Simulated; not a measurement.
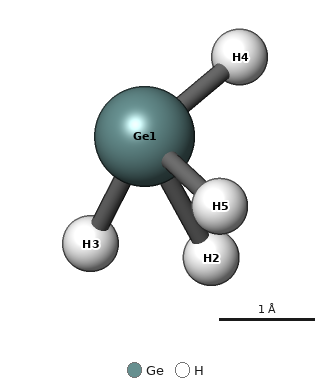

*The structure as given in the input (ball-and-stick view, seen at a tilt; atoms are numbered from 1 in the order of the input). Sticks mark near contacts.*

**Run report: GeH4, molecular dynamics (part 1 of 5)**

System: GeH4.
Method: RKS PBE/def2-SVP.

It belongs to a series of runs on one base structure; here: dynamics from the highest image of the converged band. Figures and captions count atoms from 1; the log counts them from 0 in places.

### The input
```yaml
crystal:
  periodic: [false, false, false]
  atoms:
    - { symbol: Ge, position_ang: [0.263181, 0.0, -0.501188] }
    - { symbol: H, position_ang: [0.558219, 0.0, 1.204796] }
    - { symbol: H, position_ang: [1.559177, 0.0, 0.409211] }
    - { symbol: H, position_ang: [-0.552338, 1.267068, -0.10506] }
    - { symbol: H, position_ang: [-0.552338, -1.267068, -0.10506] }
basis:
  gaussian: { orbitals: def2-SVP }
hamiltonian:
  xc: pbe
md:
  timestep: 0.5
  n_steps: 200
  ensemble: nve
  temperature: 300.0
  initial_velocities: maxwell_boltzmann
  seed: 10655
```

Run on 1 thread of Arm Neoverse V1, 24 GiB of memory available, shared host.

Launched with:
```bash
dft run input.yaml --threads 1 --pin off --max-ram 2048MiB --backend cpu --events-out ev --progress --plain --runs-dir out
```

### Log
```
Engine: dft, aarch64-unknown-linux-gnu
Functional definition: PBE
  parameter kappa = 0.804
  parameter beta = 0.06672455060314922
  exchange = pbe_x(kappa = kappa, mu = beta*pi^2/3)
  correlation = pbe_c(beta = beta)
583 factors; their error is unknown
mean field evaluation 1: about -56564.0943 eV, gradient 2.0e1 eV
mean field evaluation 2: about -56563.8582 eV, gradient 2.2e1 eV
mean field evaluation 4: about -56564.8545 eV, gradient 1.2e0 eV
mean field evaluation 8: about -56564.8271 eV, gradient 1.5e-2 eV
mean field -56564.82714696 eV, -2078.7190566339 hartree, gradient 6.9e-6 eV, S^2 0.000000; 0 other end points of the search recorded, 0 dependent functions left out
the calculation of the forces begins
reference -56564.82717477 eV, -2078.7190576560 hartree; 18, 18 occupied and 34, 34 virtual orbitals, 583 factors
md step     0: t =     0.00 fs  T =   300.0 K  F+E_penalty+E_count = -56564.82714696 eV  E_kin = 0.116334 eV  conserved = -56564.71081296 eV  (24 SCF iters)
these checks for a lower state are left out or cut short: starts, cluster_reference, orbital_swaps, neighbouring_geometries, increment
583 factors; their error is unknown
mean field evaluation 16: about -56564.8575 eV, gradient 6.1e-1 eV
mean field -56564.82465862 eV, -2078.7189651891 hartree, gradient 2.0e-5 eV, S^2 0.000000; 0 other end points of the search recorded, 0 dependent functions left out
the calculation of the forces begins
reference -56564.82468639 eV, -2078.7189662097 hartree; 18, 18 occupied and 34, 34 virtual orbitals, 583 factors
md step     1: t =     0.50 fs  T =   293.6 K  F+E_penalty+E_count = -56564.82465862 eV  E_kin = 0.113855 eV  conserved = -56564.71080357 eV  (27 SCF iters)
[... from here on the SCF iterations and repeated set-up lines of each step are left out, up to the last step ...]
md step     2: t =     1.00 fs  T =   276.4 K  F+E_penalty+E_count = -56564.81794592 eV  E_kin = 0.107190 eV  conserved = -56564.71075628 eV  (27 SCF iters)
md step     3: t =     1.50 fs  T =   250.5 K  F+E_penalty+E_count = -56564.80780164 eV  E_kin = 0.097127 eV  conserved = -56564.71067492 eV  (26 SCF iters)
md step     4: t =     2.00 fs  T =   219.1 K  F+E_penalty+E_count = -56564.79554373 eV  E_kin = 0.084973 eV  conserved = -56564.71057105 eV  (27 SCF iters)
md step     5: t =     2.50 fs  T =   186.6 K  F+E_penalty+E_count = -56564.78283385 eV  E_kin = 0.072372 eV  conserved = -56564.71046187 eV  (27 SCF iters)
md step     6: t =     3.00 fs  T =   157.4 K  F+E_penalty+E_count = -56564.77140481 eV  E_kin = 0.061037 eV  conserved = -56564.71036764 eV  (26 SCF iters)
md step     7: t =     3.50 fs  T =   135.2 K  F+E_penalty+E_count = -56564.76274460 eV  E_kin = 0.052438 eV  conserved = -56564.71030699 eV  (26 SCF iters)
md step     8: t =     4.00 fs  T =   122.5 K  F+E_penalty+E_count = -56564.75780932 eV  E_kin = 0.047518 eV  conserved = -56564.71029179 eV  (27 SCF iters)
md step     9: t =     4.50 fs  T =   120.0 K  F+E_penalty+E_count = -56564.75684002 eV  E_kin = 0.046516 eV  conserved = -56564.71032394 eV  (27 SCF iters)
md step    10: t =     5.00 fs  T =   126.2 K  F+E_penalty+E_count = -56564.75933291 eV  E_kin = 0.048938 eV  conserved = -56564.71039497 eV  (26 SCF iters)
md step    11: t =     5.50 fs  T =   138.4 K  F+E_penalty+E_count = -56564.76416976 eV  E_kin = 0.053681 eV  conserved = -56564.71048834 eV  (27 SCF iters)
md step    12: t =     6.00 fs  T =   152.9 K  F+E_penalty+E_count = -56564.76987065 eV  E_kin = 0.059286 eV  conserved = -56564.71058430 eV  (26 SCF iters)
md step    13: t =     6.50 fs  T =   165.6 K  F+E_penalty+E_count = -56564.77489981 eV  E_kin = 0.064235 eV  conserved = -56564.71066506 eV  (26 SCF iters)
md step    14: t =     7.00 fs  T =   173.4 K  F+E_penalty+E_count = -56564.77794869 eV  E_kin = 0.067231 eV  conserved = -56564.71071726 eV  (26 SCF iters)
md step    15: t =     7.50 fs  T =   173.8 K  F+E_penalty+E_count = -56564.77814420 eV  E_kin = 0.067409 eV  conserved = -56564.71073525 eV  (26 SCF iters)
md step    16: t =     8.00 fs  T =   166.1 K  F+E_penalty+E_count = -56564.77514891 eV  E_kin = 0.064430 eV  conserved = -56564.71071932 eV  (26 SCF iters)
md step    17: t =     8.50 fs  T =   150.8 K  F+E_penalty+E_count = -56564.76916108 eV  E_kin = 0.058486 eV  conserved = -56564.71067497 eV  (27 SCF iters)
md step    18: t =     9.00 fs  T =   129.5 K  F+E_penalty+E_count = -56564.76083331 eV  E_kin = 0.050222 eV  conserved = -56564.71061088 eV  (24 SCF iters)
md step    19: t =     9.50 fs  T =   104.7 K  F+E_penalty+E_count = -56564.75114215 eV  E_kin = 0.040604 eV  conserved = -56564.71053765 eV  (27 SCF iters)
md step    20: t =    10.00 fs  T =    79.4 K  F+E_penalty+E_count = -56564.74123371 eV  E_kin = 0.030771 eV  conserved = -56564.71046273 eV  (27 SCF iters)
md step    21: t =    10.50 fs  T =    56.4 K  F+E_penalty+E_count = -56564.73228225 eV  E_kin = 0.021886 eV  conserved = -56564.71039593 eV  (27 SCF iters)
md step    22: t =    11.00 fs  T =    38.7 K  F+E_penalty+E_count = -56564.72535347 eV  E_kin = 0.015012 eV  conserved = -56564.71034174 eV  (28 SCF iters)
md step    23: t =    11.50 fs  T =    28.4 K  F+E_penalty+E_count = -56564.72130741 eV  E_kin = 0.011002 eV  conserved = -56564.71030552 eV  (21 SCF iters)
md step    24: t =    12.00 fs  T =    26.9 K  F+E_penalty+E_count = -56564.72072003 eV  E_kin = 0.010430 eV  conserved = -56564.71029008 eV  (21 SCF iters)
md step    25: t =    12.50 fs  T =    34.9 K  F+E_penalty+E_count = -56564.72383757 eV  E_kin = 0.013541 eV  conserved = -56564.71029651 eV  (22 SCF iters)
md step    26: t =    13.00 fs  T =    52.2 K  F+E_penalty+E_count = -56564.73055773 eV  E_kin = 0.020233 eV  conserved = -56564.71032437 eV  (22 SCF iters)
md step    27: t =    13.50 fs  T =    77.5 K  F+E_penalty+E_count = -56564.74043746 eV  E_kin = 0.030066 eV  conserved = -56564.71037153 eV  (28 SCF iters)
md step    28: t =    14.00 fs  T =   109.1 K  F+E_penalty+E_count = -56564.75272758 eV  E_kin = 0.042294 eV  conserved = -56564.71043325 eV  (28 SCF iters)
md step    29: t =    14.50 fs  T =   144.2 K  F+E_penalty+E_count = -56564.76644070 eV  E_kin = 0.055935 eV  conserved = -56564.71050567 eV  (28 SCF iters)
md step    30: t =    15.00 fs  T =   180.2 K  F+E_penalty+E_count = -56564.78043927 eV  E_kin = 0.069860 eV  conserved = -56564.71057941 eV  (28 SCF iters)
md step    31: t =    15.50 fs  T =   213.8 K  F+E_penalty+E_count = -56564.79356620 eV  E_kin = 0.082919 eV  conserved = -56564.71064697 eV  (27 SCF iters)
md step    32: t =    16.00 fs  T =   242.6 K  F+E_penalty+E_count = -56564.80478666 eV  E_kin = 0.094089 eV  conserved = -56564.71069738 eV  (27 SCF iters)
md step    33: t =    16.50 fs  T =   264.7 K  F+E_penalty+E_count = -56564.81335053 eV  E_kin = 0.102630 eV  conserved = -56564.71072058 eV  (26 SCF iters)
md step    34: t =    17.00 fs  T =   279.1 K  F+E_penalty+E_count = -56564.81894366 eV  E_kin = 0.108234 eV  conserved = -56564.71070962 eV  (26 SCF iters)
md step    35: t =    17.50 fs  T =   286.6 K  F+E_penalty+E_count = -56564.82179869 eV  E_kin = 0.111138 eV  conserved = -56564.71066086 eV  (25 SCF iters)
md step    36: t =    18.00 fs  T =   289.2 K  F+E_penalty+E_count = -56564.82273879 eV  E_kin = 0.112161 eV  conserved = -56564.71057787 eV  (26 SCF iters)
md step    37: t =    18.50 fs  T =   290.5 K  F+E_penalty+E_count = -56564.82311873 eV  E_kin = 0.112648 eV  conserved = -56564.71047097 eV  (24 SCF iters)
md step    38: t =    19.00 fs  T =   294.8 K  F+E_penalty+E_count = -56564.82465611 eV  E_kin = 0.114299 eV  conserved = -56564.71035698 eV  (26 SCF iters)
md step    39: t =    19.50 fs  T =   306.6 K  F+E_penalty+E_count = -56564.82916593 eV  E_kin = 0.118910 eV  conserved = -56564.71025621 eV  (24 SCF iters)
md step    40: t =    20.00 fs  T =   330.2 K  F+E_penalty+E_count = -56564.83824628 eV  E_kin = 0.128059 eV  conserved = -56564.71018758 eV  (25 SCF iters)
md step    41: t =    20.50 fs  T =   368.3 K  F+E_penalty+E_count = -56564.85298742 eV  E_kin = 0.142823 eV  conserved = -56564.71016394 eV  (25 SCF iters)
md step    42: t =    21.00 fs  T =   421.9 K  F+E_penalty+E_count = -56564.87377843 eV  E_kin = 0.163590 eV  conserved = -56564.71018832 eV  (25 SCF iters)
md step    43: t =    21.50 fs  T =   490.0 K  F+E_penalty+E_count = -56564.90026480 eV  E_kin = 0.190012 eV  conserved = -56564.71025287 eV  (24 SCF iters)
md step    44: t =    22.00 fs  T =   570.2 K  F+E_penalty+E_count = -56564.93146880 eV  E_kin = 0.221127 eV  conserved = -56564.71034205 eV  (22 SCF iters)
md step    45: t =    22.50 fs  T =   659.1 K  F+E_penalty+E_count = -56564.96603466 eV  E_kin = 0.255598 eV  conserved = -56564.71043622 eV  (22 SCF iters)
md step    46: t =    23.00 fs  T =   753.0 K  F+E_penalty+E_count = -56565.00253459 eV  E_kin = 0.292017 eV  conserved = -56564.71051728 eV  (22 SCF iters)
md step    47: t =    23.50 fs  T =   848.9 K  F+E_penalty+E_count = -56565.03975772 eV  E_kin = 0.329186 eV  conserved = -56564.71057173 eV  (23 SCF iters)
md step    48: t =    24.00 fs  T =   944.7 K  F+E_penalty+E_count = -56565.07692477 eV  E_kin = 0.366332 eV  conserved = -56564.71059311 eV  (23 SCF iters)
md step    49: t =    24.50 fs  T =  1039.8 K  F+E_penalty+E_count = -56565.11379646 eV  E_kin = 0.403215 eV  conserved = -56564.71058172 eV  (22 SCF iters)
md step    50: t =    25.00 fs  T =  1135.0 K  F+E_penalty+E_count = -56565.15067560 eV  E_kin = 0.440133 eV  conserved = -56564.71054308 eV  (22 SCF iters)
md step    51: t =    25.50 fs  T =  1232.2 K  F+E_penalty+E_count = -56565.18832434 eV  E_kin = 0.477838 eV  conserved = -56564.71048606 eV  (22 SCF iters)
md step    52: t =    26.00 fs  T =  1334.3 K  F+E_penalty+E_count = -56565.22782662 eV  E_kin = 0.517406 eV  conserved = -56564.71042054 eV  (22 SCF iters)
md step    53: t =    26.50 fs  T =  1444.3 K  F+E_penalty+E_count = -56565.27042822 eV  E_kin = 0.560072 eV  conserved = -56564.71035651 eV  (22 SCF iters)
md step    54: t =    27.00 fs  T =  1565.5 K  F+E_penalty+E_count = -56565.31737763 eV  E_kin = 0.607075 eV  conserved = -56564.71030240 eV  (22 SCF iters)
md step    55: t =    27.50 fs  T =  1700.8 K  F+E_penalty+E_count = -56565.36978748 eV  E_kin = 0.659523 eV  conserved = -56564.71026454 eV  (22 SCF iters)
md step    56: t =    28.00 fs  T =  1852.3 K  F+E_penalty+E_count = -56565.42852697 eV  E_kin = 0.718278 eV  conserved = -56564.71024887 eV  (22 SCF iters)
md step    57: t =    28.50 fs  T =  2021.5 K  F+E_penalty+E_count = -56565.49413894 eV  E_kin = 0.783883 eV  conserved = -56564.71025595 eV  (22 SCF iters)
md step    58: t =    29.00 fs  T =  2208.8 K  F+E_penalty+E_count = -56565.56679739 eV  E_kin = 0.856509 eV  conserved = -56564.71028805 eV  (23 SCF iters)
md step    59: t =    29.50 fs  T =  2413.6 K  F+E_penalty+E_count = -56565.64628095 eV  E_kin = 0.935936 eV  conserved = -56564.71034463 eV  (22 SCF iters)
md step    60: t =    30.00 fs  T =  2634.4 K  F+E_penalty+E_count = -56565.73197808 eV  E_kin = 1.021554 eV  conserved = -56564.71042439 eV  (22 SCF iters)
md step    61: t =    30.50 fs  T =  2868.6 K  F+E_penalty+E_count = -56565.82291029 eV  E_kin = 1.112386 eV  conserved = -56564.71052475 eV  (22 SCF iters)
md step    62: t =    31.00 fs  T =  3112.9 K  F+E_penalty+E_count = -56565.91777167 eV  E_kin = 1.207130 eV  conserved = -56564.71064186 eV  (22 SCF iters)
md step    63: t =    31.50 fs  T =  3363.3 K  F+E_penalty+E_count = -56566.01498514 eV  E_kin = 1.304213 eV  conserved = -56564.71077235 eV  (21 SCF iters)
md step    64: t =    32.00 fs  T =  3615.1 K  F+E_penalty+E_count = -56566.11276429 eV  E_kin = 1.401852 eV  conserved = -56564.71091223 eV  (21 SCF iters)
md step    65: t =    32.50 fs  T =  3863.3 K  F+E_penalty+E_count = -56566.20917215 eV  E_kin = 1.498113 eV  conserved = -56564.71105869 eV  (21 SCF iters)
md step    66: t =    33.00 fs  T =  4102.7 K  F+E_penalty+E_count = -56566.30216405 eV  E_kin = 1.590955 eV  conserved = -56564.71120933 eV  (21 SCF iters)
md step    67: t =    33.50 fs  T =  4327.8 K  F+E_penalty+E_count = -56566.38961697 eV  E_kin = 1.678251 eV  conserved = -56564.71136636 eV  (21 SCF iters)
md step    68: t =    34.00 fs  T =  4533.0 K  F+E_penalty+E_count = -56566.46932485 eV  E_kin = 1.757795 eV  conserved = -56564.71152965 eV  (21 SCF iters)
md step    69: t =    34.50 fs  T =  4712.2 K  F+E_penalty+E_count = -56566.53899517 eV  E_kin = 1.827296 eV  conserved = -56564.71169893 eV  (21 SCF iters)
md step    70: t =    35.00 fs  T =  4859.4 K  F+E_penalty+E_count = -56566.59625363 eV  E_kin = 1.884380 eV  conserved = -56564.71187372 eV  (20 SCF iters)
md step    71: t =    35.50 fs  T =  4968.4 K  F+E_penalty+E_count = -56566.63867726 eV  E_kin = 1.926631 eV  conserved = -56564.71204590 eV  (20 SCF iters)
md step    72: t =    36.00 fs  T =  5033.0 K  F+E_penalty+E_count = -56566.66391018 eV  E_kin = 1.951706 eV  conserved = -56564.71220400 eV  (20 SCF iters)
md step    73: t =    36.50 fs  T =  5048.0 K  F+E_penalty+E_count = -56566.66983973 eV  E_kin = 1.957506 eV  conserved = -56564.71233328 eV  (20 SCF iters)
md step    74: t =    37.00 fs  T =  5009.0 K  F+E_penalty+E_count = -56566.65481703 eV  E_kin = 1.942399 eV  conserved = -56564.71241789 eV  (21 SCF iters)
md step    75: t =    37.50 fs  T =  4913.7 K  F+E_penalty+E_count = -56566.61788617 eV  E_kin = 1.905441 eV  conserved = -56564.71244490 eV  (21 SCF iters)
md step    76: t =    38.00 fs  T =  4761.9 K  F+E_penalty+E_count = -56566.55896864 eV  E_kin = 1.846562 eV  conserved = -56564.71240645 eV  (21 SCF iters)
md step    77: t =    38.50 fs  T =  4555.8 K  F+E_penalty+E_count = -56566.47896684 eV  E_kin = 1.766664 eV  conserved = -56564.71230283 eV  (21 SCF iters)
md step    78: t =    39.00 fs  T =  4300.4 K  F+E_penalty+E_count = -56566.37975786 eV  E_kin = 1.667616 eV  conserved = -56564.71214227 eV  (21 SCF iters)
md step    79: t =    39.50 fs  T =  4002.7 K  F+E_penalty+E_count = -56566.26408361 eV  E_kin = 1.552151 eV  conserved = -56564.71193262 eV  (22 SCF iters)
md step    80: t =    40.00 fs  T =  3671.4 K  F+E_penalty+E_count = -56566.13538627 eV  E_kin = 1.423696 eV  conserved = -56564.71169027 eV  (22 SCF iters)
md step    81: t =    40.50 fs  T =  3316.7 K  F+E_penalty+E_count = -56565.99758243 eV  E_kin = 1.286153 eV  conserved = -56564.71142965 eV  (22 SCF iters)
md step    82: t =    41.00 fs  T =  2949.3 K  F+E_penalty+E_count = -56565.85484083 eV  E_kin = 1.143675 eV  conserved = -56564.71116571 eV  (22 SCF iters)
md step    83: t =    41.50 fs  T =  2580.0 K  F+E_penalty+E_count = -56565.71136604 eV  E_kin = 1.000457 eV  conserved = -56564.71090928 eV  (22 SCF iters)
md step    84: t =    42.00 fs  T =  2219.2 K  F+E_penalty+E_count = -56565.57122010 eV  E_kin = 0.860550 eV  conserved = -56564.71067022 eV  (22 SCF iters)
md step    85: t =    42.50 fs  T =  1876.6 K  F+E_penalty+E_count = -56565.43817635 eV  E_kin = 0.727720 eV  conserved = -56564.71045604 eV  (23 SCF iters)
md step    86: t =    43.00 fs  T =  1561.0 K  F+E_penalty+E_count = -56565.31560618 eV  E_kin = 0.605334 eV  conserved = -56564.71027230 eV  (22 SCF iters)
md step    87: t =    43.50 fs  T =  1279.8 K  F+E_penalty+E_count = -56565.20639548 eV  E_kin = 0.496273 eV  conserved = -56564.71012276 eV  (21 SCF iters)
md step    88: t =    44.00 fs  T =  1038.9 K  F+E_penalty+E_count = -56565.11288970 eV  E_kin = 0.402880 eV  conserved = -56564.71000945 eV  (24 SCF iters)
md step    89: t =    44.50 fs  T =   843.1 K  F+E_penalty+E_count = -56565.03686302 eV  E_kin = 0.326930 eV  conserved = -56564.70993299 eV  (24 SCF iters)
md step    90: t =    45.00 fs  T =   695.3 K  F+E_penalty+E_count = -56564.97950989 eV  E_kin = 0.269617 eV  conserved = -56564.70989336 eV  (25 SCF iters)
md step    91: t =    45.50 fs  T =   597.2 K  F+E_penalty+E_count = -56564.94145687 eV  E_kin = 0.231569 eV  conserved = -56564.70988808 eV  (25 SCF iters)
md step    92: t =    46.00 fs  T =   549.0 K  F+E_penalty+E_count = -56564.92280249 eV  E_kin = 0.212889 eV  conserved = -56564.70991369 eV  (25 SCF iters)
md step    93: t =    46.50 fs  T =   549.8 K  F+E_penalty+E_count = -56564.92317999 eV  E_kin = 0.213216 eV  conserved = -56564.70996351 eV  (24 SCF iters)
md step    94: t =    47.00 fs  T =   597.8 K  F+E_penalty+E_count = -56564.94185381 eV  E_kin = 0.231822 eV  conserved = -56564.71003201 eV  (22 SCF iters)
md step    95: t =    47.50 fs  T =   690.4 K  F+E_penalty+E_count = -56564.97783013 eV  E_kin = 0.267722 eV  conserved = -56564.71010826 eV  (22 SCF iters)
md step    96: t =    48.00 fs  T =   824.7 K  F+E_penalty+E_count = -56565.03000204 eV  E_kin = 0.319817 eV  conserved = -56564.71018498 eV  (22 SCF iters)
md step    97: t =    48.50 fs  T =   998.1 K  F+E_penalty+E_count = -56565.09728214 eV  E_kin = 0.387029 eV  conserved = -56564.71025278 eV  (22 SCF iters)
md step    98: t =    49.00 fs  T =  1207.9 K  F+E_penalty+E_count = -56565.17872017 eV  E_kin = 0.468412 eV  conserved = -56564.71030818 eV  (22 SCF iters)
md step    99: t =    49.50 fs  T =  1452.3 K  F+E_penalty+E_count = -56565.27354208 eV  E_kin = 0.563187 eV  conserved = -56564.71035543 eV  (22 SCF iters)
md step   100: t =    50.00 fs  T =  1729.5 K  F+E_penalty+E_count = -56565.38106879 eV  E_kin = 0.670660 eV  conserved = -56564.71040907 eV  (22 SCF iters)
md step   101: t =    50.50 fs  T =  2037.2 K  F+E_penalty+E_count = -56565.50047606 eV  E_kin = 0.789980 eV  conserved = -56564.71049579 eV  (22 SCF iters)
md step   102: t =    51.00 fs  T =  2371.8 K  F+E_penalty+E_count = -56565.63038868 eV  E_kin = 0.919740 eV  conserved = -56564.71064856 eV  (21 SCF iters)
md step   103: t =    51.50 fs  T =  2727.1 K  F+E_penalty+E_count = -56565.76839795 eV  E_kin = 1.057504 eV  conserved = -56564.71089421 eV  (21 SCF iters)
md step   104: t =    52.00 fs  T =  3093.1 K  F+E_penalty+E_count = -56565.91067982 eV  E_kin = 1.199438 eV  conserved = -56564.71124184 eV  (21 SCF iters)
md step   105: t =    52.50 fs  T =  3456.2 K  F+E_penalty+E_count = -56566.05190008 eV  E_kin = 1.340229 eV  conserved = -56564.71167112 eV  (21 SCF iters)
md step   106: t =    53.00 fs  T =  3799.6 K  F+E_penalty+E_count = -56566.18555602 eV  E_kin = 1.473425 eV  conserved = -56564.71213138 eV  (21 SCF iters)
md step   107: t =    53.50 fs  T =  4105.9 K  F+E_penalty+E_count = -56566.30474277 eV  E_kin = 1.592186 eV  conserved = -56564.71255726 eV  (21 SCF iters)
md step   108: t =    54.00 fs  T =  4358.8 K  F+E_penalty+E_count = -56566.40313662 eV  E_kin = 1.690250 eV  conserved = -56564.71288625 eV  (21 SCF iters)
md step   109: t =    54.50 fs  T =  4546.0 K  F+E_penalty+E_count = -56566.47592537 eV  E_kin = 1.762849 eV  conserved = -56564.71307638 eV  (21 SCF iters)
md step   110: t =    55.00 fs  T =  4660.7 K  F+E_penalty+E_count = -56566.52043916 eV  E_kin = 1.807327 eV  conserved = -56564.71311169 eV  (21 SCF iters)
md step   111: t =    55.50 fs  T =  4702.1 K  F+E_penalty+E_count = -56566.53636607 eV  E_kin = 1.823361 eV  conserved = -56564.71300477 eV  (21 SCF iters)
md step   112: t =    56.00 fs  T =  4674.7 K  F+E_penalty+E_count = -56566.52555274 eV  E_kin = 1.812766 eV  conserved = -56564.71278714 eV  (21 SCF iters)
md step   113: t =    56.50 fs  T =  4587.7 K  F+E_penalty+E_count = -56566.49153077 eV  E_kin = 1.779034 eV  conserved = -56564.71249714 eV  (21 SCF iters)
md step   114: t =    57.00 fs  T =  4453.0 K  F+E_penalty+E_count = -56566.43893550 eV  E_kin = 1.726765 eV  conserved = -56564.71217009 eV  (21 SCF iters)
md step   115: t =    57.50 fs  T =  4283.6 K  F+E_penalty+E_count = -56566.37293749 eV  E_kin = 1.661099 eV  conserved = -56564.71183871 eV  (21 SCF iters)
md step   116: t =    58.00 fs  T =  4093.1 K  F+E_penalty+E_count = -56566.29874701 eV  E_kin = 1.587222 eV  conserved = -56564.71152540 eV  (21 SCF iters)
```

The PBE/def2-SVP dynamics run behind this (5 atoms in its input) took 2.5 min of wall time on one thread of Arm Neoverse V1. The machine was shared, and the program was a development build.
